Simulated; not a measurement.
# Where Br sits on Pd(111)

Br atoms on one face of a Pd(111) slab of four planes, one for every nine atoms of the outermost plane. The atoms were relaxed with PBE. Deeper planes are drawn paler.

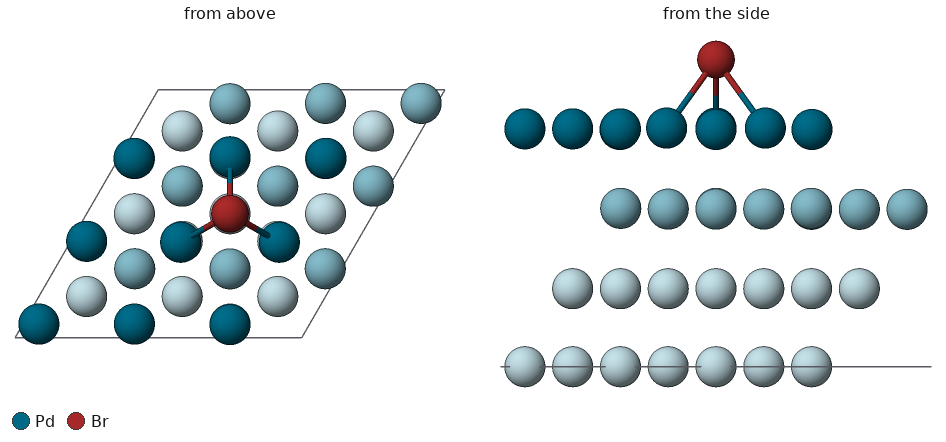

Each Br sits in a hollow between three atoms, 1.99 Å above the outermost plane of Pd, with Br–Pd distances of 2.56 Å. No atom of the second plane lies below it, which makes it the fcc hollow. Whether another site would be lower in energy isn't told by this run.

Cost of the run (relaxation of atoms, PBE, Pd36Br, 37 atoms, k-mesh 4×4×1, cutoff 420 eV): 10 min of wall time on 4 threads of Arm Neoverse V1, shared host.
